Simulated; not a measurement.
# Amorphous SiO₁.₇: density of states

Amorphous SiO₁.₇. The cell has 154 atoms. It was melted and quenched with a classical force field, then relaxed with the functional used here. A PBEsol calculation by the program (a plane-wave cutoff of 420 eV and the Γ point alone). The curves show what each element contributes.

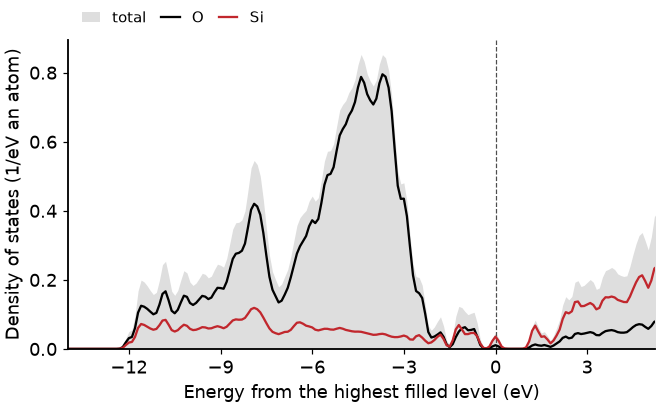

The gap between the highest filled and the lowest empty level is 1.2 eV. Only the Γ point was run; other k-points may narrow this a little. The uppermost 1.5 eV of filled states are a mix of O p (45 %), Si p (30 %) and Si s (25 %). The coloured curves come from projections on atomic orbitals, which miss part of the empty states. Gaps from PBEsol are as a rule too small. This cell is one sample of the disorder; single levels at the edges of the gap, and with them its width, differ from sample to sample.

Measured cost: 36 s on 8 threads of Arm Neoverse V2, shared host (SCF and DOS, PBEsol, Si57O97, 154 atoms, k-mesh 1×1×1, cutoff 420 eV).
